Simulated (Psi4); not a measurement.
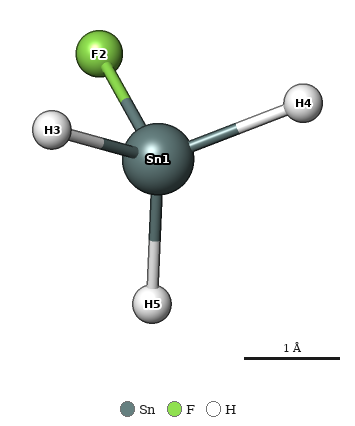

Fig. 1: The structure (ball-and-stick view, seen at a tilt; atoms are numbered from 1 in the order of the input). Sticks mark near contacts. Bond lengths as drawn: F–Sn 1.92 Å and H–Sn 1.66 Å.

# Field calculation of SnH3F (part 1 of 2)

SnH3F, SMILES [H][Sn]([H])([H])[F], computed with DLPNO-MP2/def2-SVPD, RHF, core potentials def2, in an applied electric field (Psi4 1.11).

The geometry comes from this level: GFN2-xTB.

## Output
```
Psi4 1.11 release

   => Loading Basis Set <=

    Name: DEF2-SVPD
    Role: ORBITAL
    Keyword: BASIS

    !!!  WARNING: ECP capability is in beta. Please check occupations closely.  !!!

         ---------------------------------------------------------
                                   SCF
                              RHF Reference
                        1 Threads,   1525 MiB Core
         ---------------------------------------------------------

  ==> Geometry <==

    Molecular point group: c1
    Full point group: C1

    Geometry (in Bohr), charge = 0, multiplicity = 1:

       Center              X                  Y                   Z               Mass
    ------------   -----------------  -----------------  -----------------  -----------------
         SN          -0.004894390000     0.004573140000    -0.315451980000   119.902201630000
         F            0.022185380000    -0.036415020000     3.320891310000    18.998403162730
         H            3.059901230000     0.020730300000    -1.017012810000     1.007825032230
         H           -1.545323540000     2.661603660000    -0.968446840000     1.007825032230
         H           -1.531868690000    -2.650492070000    -1.019979680000     1.007825032230

  Running in c1 symmetry.

  Rotational constants: A =      2.11745  B =      0.25217  C =      0.25214 [cm^-1]
  Rotational constants: A =  63479.69992  B =   7559.78054  C =   7559.04625 [MHz]
  Nuclear repulsion =   81.107796856295295

  Charge       = 0
  Multiplicity = 1
  Electrons    = 34
  Nalpha       = 17
  Nbeta        = 17

  ==> Algorithm <==

  SCF Algorithm Type is DF.
  DIIS enabled.
  MOM disabled.
  Fractional occupation disabled.
  Guess Type is SAD.
  Energy threshold   = 1.00e-08
  Density threshold  = 1.00e-08
  Integral threshold = 1.00e-12

  ==> Primary Basis <==

  Basis Set: DEF2-SVPD
    Blend: DEF2-SVPD
    Number of shells: 33
    Number of basis functions: 79
    Number of Cartesian functions: 84
    Spherical Harmonics?: true
    Max angular momentum: 2

  Core potential: DEF2-SVPD
    Number of shells: 4
    Number of ECP primitives: 18
    Number of ECP core electrons: 28
    Max angular momentum: 3

   => Loading Basis Set <=

    Name: (DEF2-SVPD AUX)
    Role: JKFIT
    Keyword: DF_BASIS_SCF

  ==> Integral Setup <==

  DFHelper Memory: AOs need 0.019 GiB; user supplied 1.118 GiB.
  SCF_SUBTYPE=INCORE selected. In-core MEM_DF algorithm will be used.
  Using in-core AOs.

  ==> MemDFJK: Density-Fitted J/K Matrices <==

    J tasked:                   Yes
    K tasked:                   Yes
    wK tasked:                   No
    Memory [MiB]:              1144
    Algorithm:                 Core
    Schwarz Cutoff:           1E-12
    Mask sparsity (%):       0.0000
    Fitting Condition:        1E-10

   => Auxiliary Basis Set <=

  Basis Set: (DEF2-SVPD AUX)
    Blend: DEF2-UNIVERSAL-JKFIT
    Number of shells: 89
    Number of basis functions: 349
    Number of Cartesian functions: 462
    Spherical Harmonics?: true
    Max angular momentum: 5

  Perturbing V by 0.002000 mu(y).
  Minimum eigenvalue in the overlap matrix is 1.0359209107E-03.
  Reciprocal condition number of the overlap matrix is 1.6889228376E-04.
    Using symmetric orthogonalization.

  ==> Pre-Iterations <==

  SCF Guess: Superposition of Atomic Densities via on-the-fly atomic UHF (no occupation information).

   -------------------------
    Irrep   Nso     Nmo
   -------------------------
     A         79      79
   -------------------------
    Total      79      79
   -------------------------

  ==> Iterations <==

                           Total Energy        Delta E     RMS |[F,P]|

   @DF-RHF iter SAD:  -312.65595622521255   -3.12656e+02   0.00000e+00
   @DF-RHF iter   1:  -314.38648090678686   -1.73052e+00   5.41839e-03 DIIS/ADIIS
   @DF-RHF iter   2:  -314.43112416693577   -4.46433e-02   3.51994e-03 DIIS/ADIIS/DAMP=20%
   @DF-RHF iter   3:  -314.28972520237852    1.41399e-01   4.08984e-04 DIIS/ADIIS/DAMP=20%
   @DF-RHF iter   4:  -314.43055199824289   -1.40827e-01   3.40823e-04 DIIS/ADIIS/DAMP=20%
   @DF-RHF iter   5:  -314.44154337993729   -1.09914e-02   6.04659e-05 DIIS/DAMP=20%
   @DF-RHF iter   6:  -314.45110378764764   -9.56041e-03   1.92719e-05 DIIS/DAMP=20%
   @DF-RHF iter   7:  -314.45419787390830   -3.09409e-03   9.80229e-06 DIIS/DAMP=20%
   @DF-RHF iter   8:  -314.45409867461609    9.91993e-05   2.11507e-06 DIIS/DAMP=20%
   @DF-RHF iter   9:  -314.45455620399702   -4.57529e-04   1.99279e-06 DIIS/DAMP=20%
   @DF-RHF iter  10:  -314.45454896757201    7.23643e-06   1.03074e-06 DIIS/DAMP=20%
   @DF-RHF iter  11:  -314.45454828857891    6.78993e-07   1.82488e-07 DIIS/DAMP=20%
   @DF-RHF iter  12:  -314.45458611946771   -3.78309e-05   1.14723e-07 DIIS/DAMP=20%
   @DF-RHF iter  13:  -314.45459042216805   -4.30270e-06   3.80843e-08 DIIS/DAMP=20%
   @DF-RHF iter  14:  -314.45459386849416   -3.44633e-06   8.20324e-09 DIIS/DAMP=20%
   @DF-RHF iter  15:  -314.45459369264256    1.75852e-07   6.97329e-09 DIIS/DAMP=20%
   @DF-RHF iter  16:  -314.45459391982024   -2.27178e-07   7.76027e-09 DIIS/DAMP=20%
   @DF-RHF iter  17:  -314.45459400340741   -8.35872e-08   7.12643e-09 DIIS/DAMP=20%
   @DF-RHF iter  18:  -314.45459389747640    1.05931e-07   1.20946e-08 DIIS/DAMP=20%
   @DF-RHF iter  19:  -314.45459406710296   -1.69627e-07   1.16851e-08 DIIS/DAMP=20%
   @DF-RHF iter  20:  -314.45459408414825   -1.70453e-08   1.12234e-08 DIIS/DAMP=20%
   @DF-RHF iter  21:  -314.45459408270557    1.44269e-09   5.83849e-09 DIIS/DAMP=20%
  Energy and wave function converged.

  ==> Post-Iterations <==

    Orbital Energies [Eh]
    ---------------------

    Doubly Occupied:

       1A    -26.225002     2A     -5.896035     3A     -4.087794
       4A     -4.084624     5A     -4.084451     6A     -1.490413
       7A     -1.354561     8A     -1.354308     9A     -1.348508
      10A     -1.348459    11A     -1.340002    12A     -0.711489
      13A     -0.595069    14A     -0.594999    15A     -0.568229
      16A     -0.472966    17A     -0.470340

    Virtual:

      18A      0.064458    19A      0.065167    20A      0.109704
      21A      0.113895    22A      0.140776    23A      0.151429
      24A      0.152252    25A      0.190889    26A      0.196593
      27A      0.213155    28A      0.257207    29A      0.280984
      30A      0.282412    31A      0.336982    32A      0.338196
      33A      0.346660    34A      0.347602    35A      0.363344
      36A      0.364058    37A      0.442526    38A      0.444330
      39A      0.449451    40A      0.468162    41A      0.510056
      42A      0.575433    43A      0.576574    44A      0.593408
      45A      0.729082    46A      0.729630    47A      0.757712
      48A      0.759730    49A      0.823058    50A      0.823955
      51A      0.869683    52A      0.978697    53A      0.979549
      54A      1.026174    55A      1.151919    56A      1.181336
      57A      1.183340    58A      1.738247    59A      1.738773
      60A      1.845762    61A      1.901114    62A      1.966044
      63A      1.968715    64A      2.028330    65A      2.030325
      66A      2.048296    67A      2.184883    68A      2.301663
      69A      2.337823    70A      2.340857    71A      3.780971
      72A      3.781006    73A      3.815763    74A      3.815820
      75A      3.828930    76A     16.148990    77A     16.351592
      78A     16.352991    79A     52.782294

    Final Occupation by Irrep:
              A
    DOCC [    17 ]
    NA   [    17 ]
    NB   [    17 ]

  @DF-RHF Final Energy:  -314.45459408270557

   => Energetics <=

    Nuclear Repulsion Energy =             81.1077968562952947
    One-Electron Energy =                -679.0702878743858264
    Two-Electron Energy =                 283.5078969353849629
    Total Energy =                       -314.4545940827055688

Computation Completed

Properties will be evaluated at   0.000000,   0.000000,   0.000000 [a0]

Properties computed using the SCF density matrix

 Multipole Moments:

 ------------------------------------------------------------------------------------
     Multipole            Electronic (a.u.)      Nuclear  (a.u.)        Total (a.u.)
 ------------------------------------------------------------------------------------

 L = 1.  Multiply by 2.5417464519 to convert [e a0] to [Debye]
 Dipole X            :         -0.0889888            0.0747008           -0.0142880
 Dipole Y            :          0.1387587           -0.1952842           -0.0565255
 Dipole Z            :        -21.2724556           19.9426389           -1.3298167
 Magnitude           :                                                    1.3310942

 ------------------------------------------------------------------------------------

	total time  =          1 seconds =       0.02 minutes

  //>>>>>>>>>>>>>>>>>>>>>>>>>>>>>>>>>>>//
  //             DLPNO-MP2             //
  //<<<<<<<<<<<<<<<<<<<<<<<<<<<<<<<<<<<//

   => Loading Basis Set <=

    Name: (DEF2-SVPD AUX)
    Role: RIFIT
    Keyword: DF_BASIS_MP2

   --------------------------------------------
                     DLPNO-MP2
   --------------------------------------------

  DLPNO convergence set to NORMAL.

  Detailed DLPNO thresholds and cutoffs:
    T_CUT_DO     = 1.000e-02
    T_CUT_PNO    = 1.000e-08
    T_CUT_DO_IJ  = 1.000e-05
    T_CUT_PRE    = 1.000e-06
    T_CUT_DO_PRE = 3.000e-02
    T_CUT_MKN    = 1.000e-03
    T_CUT_CLMO   = 1.000e-04
    T_CUT_CPAO   = 1.000e-04
    S_CUT        = 1.000e-08
    F_CUT        = 1.000e-05

  ==> Boys Localizer <==

    Convergence =   1.000E-12
    Maxiter     =        1000

    Iteration                   Metric       Residual
    @Boys    0   3.2223340001025072E+01              -
    @Boys    1   6.1755237440469003E+01   9.164754E-01
    @Boys    2   6.3574906227927599E+01   2.946582E-02
    @Boys    3   6.3652979810510352E+01   1.228057E-03
    @Boys    4   6.3669762548946423E+01   2.636599E-04
    @Boys    5   6.3686217002845709E+01   2.584344E-04
    @Boys    6   6.3697351391001732E+01   1.748320E-04
    @Boys    7   6.3708711873148758E+01   1.783509E-04
    @Boys    8   6.3711439262866875E+01   4.281031E-05
    @Boys    9   6.3713106938985433E+01   2.617546E-05
    @Boys   10   6.3713710799139868E+01   9.477801E-06
    @Boys   11   6.3714270921482516E+01   8.791237E-06
    @Boys   12   6.3714575567486612E+01   4.781441E-06
    @Boys   13   6.3714723981949767E+01   2.329364E-06
    @Boys   14   6.3714857719426973E+01   2.099004E-06
    @Boys   15   6.3714929544920636E+01   1.127296E-06
    @Boys   16   6.3715008606002172E+01   1.240856E-06
    @Boys   17   6.3715072901475168E+01   1.009110E-06
    @Boys   18   6.3715179687873750E+01   1.675999E-06
    @Boys   19   6.3715293569702936E+01   1.787358E-06
    @Boys   20   6.3715374452515555E+01   1.269441E-06
    @Boys   21   6.3715436689677517E+01   9.767998E-07
    @Boys   22   6.3715563586872996E+01   1.991624E-06
    @Boys   23   6.3715647308357845E+01   1.313988E-06
    @Boys   24   6.3715751506141764E+01   1.635356E-06
    @Boys   25   6.3715892551141486E+01   2.213660E-06
    @Boys   26   6.3715989161069878E+01   1.516261E-06
    @Boys   27   6.3716085558388741E+01   1.512922E-06
    @Boys   28   6.3716203058240680E+01   1.844116E-06
    @Boys   29   6.3716287090955767E+01   1.318859E-06
    @Boys   30   6.3716415068045187E+01   2.008546E-06
    @Boys   31   6.3716519905968340E+01   1.645383E-06
    @Boys   32   6.3716608548287695E+01   1.391198E-06
    @Boys   33   6.3716682785151256E+01   1.165110E-06
    @Boys   34   6.3716801468682227E+01   1.862676E-06
    @Boys   35   6.3716927059021089E+01   1.971071E-06
    @Boys   36   6.3717021929333427E+01   1.488934E-06
    @Boys   37   6.3717108228034910E+01   1.354406E-06
    @Boys   38   6.3717179214154193E+01   1.114083E-06
    @Boys   39   6.3717283483329211E+01   1.636437E-06
    @Boys   40   6.3717379386146533E+01   1.505130E-06
    @Boys   41   6.3717477139713367E+01   1.534174E-06
    @Boys   42   6.3717554539570862E+01   1.214735E-06
    @Boys   43   6.3717632561799014E+01   1.224501E-06
    @Boys   44   6.3717708628784706E+01   1.193814E-06
    @Boys   45   6.3717794898616766E+01   1.353938E-06
    @Boys   46   6.3717846126150292E+01   8.039753E-07
    @Boys   47   6.3717922190844078E+01   1.193774E-06
    @Boys   48   6.3718009785050576E+01   1.374719E-06
    @Boys   49   6.3718082326663520E+01   1.138479E-06
    @Boys   50   6.3718150375233400E+01   1.067963E-06
    @Boys   51   6.3718206466770894E+01   8.803071E-07
    @Boys   52   6.3718260321858516E+01   8.452072E-07
    @Boys   53   6.3718322492088916E+01   9.757051E-07
    @Boys   54   6.3718374665124337E+01   8.188074E-07
    @Boys   55   6.3718433350738337E+01   9.210156E-07
    @Boys   56   6.3718481581186744E+01   7.569309E-07
    @Boys   57   6.3718536620599210E+01   8.637904E-07
    @Boys   58   6.3718581384602594E+01   7.025272E-07
    @Boys   59   6.3718627945963107E+01   7.307344E-07
    @Boys   60   6.3718670245816426E+01   6.638538E-07
    @Boys   61   6.3718714992993945E+01   7.022616E-07
    @Boys   62   6.3718755438019372E+01   6.347433E-07
    @Boys   63   6.3718795020952584E+01   6.212132E-07
    @Boys   64   6.3718832054170122E+01   5.811977E-07
    @Boys   65   6.3718871777896695E+01   6.234221E-07
    @Boys   66   6.3718911203952842E+01   6.187501E-07
    @Boys   67   6.3718933389206498E+01   3.481738E-07
    @Boys   68   6.3718964618131167E+01   4.901043E-07
    @Boys   69   6.3718989118590763E+01   3.845081E-07
    @Boys   70   6.3719008189033040E+01   2.992898E-07
    @Boys   71   6.3719037319844524E+01   4.571762E-07
    @Boys   72   6.3719054758474059E+01   2.736801E-07
    @Boys   73   6.3719086980919087E+01   5.056956E-07
    @Boys   74   6.3719109885470623E+01   3.594614E-07
    @Boys   75   6.3719123817837868E+01   2.186529E-07
    @Boys   76   6.3719147425118720E+01   3.704897E-07
    @Boys   77   6.3719162835763939E+01   2.418527E-07
    @Boys   78   6.3719179923232922E+01   2.681684E-07
    @Boys   79   6.3719199870049941E+01   3.130426E-07
    @Boys   80   6.3719215063749118E+01   2.384477E-07
    @Boys   81   6.3719229377857715E+01   2.246435E-07
    @Boys   82   6.3719245335692626E+01   2.504399E-07
    @Boys   83   6.3719261038137383E+01   2.464317E-07
    @Boys   84   6.3719272787997411E+01   1.844004E-07
    @Boys   85   6.3719289002717524E+01   2.544712E-07
    @Boys   86   6.3719299373564233E+01   1.627584E-07
    @Boys   87   6.3719312136865376E+01   2.003051E-07
    @Boys   88   6.3719323002148982E+01   1.705179E-07
    @Boys   89   6.3719331173033268E+01   1.282324E-07
    @Boys   90   6.3719339223207896E+01   1.263380E-07
    @Boys   91   6.3719347824296008E+01   1.349840E-07
    @Boys   92   6.3719356510511219E+01   1.363199E-07
    @Boys   93   6.3719363460732161E+01   1.090755E-07
```

The Psi4 run behind this (5 atoms in its input) needed 2.7 s (wall time) on one thread of Intel Xeon 6975P-C (Granite Rapids). Launch command: `psi4 -i job.inp -o job.out -n 1`. The host was shared with other jobs, which can slow a run.
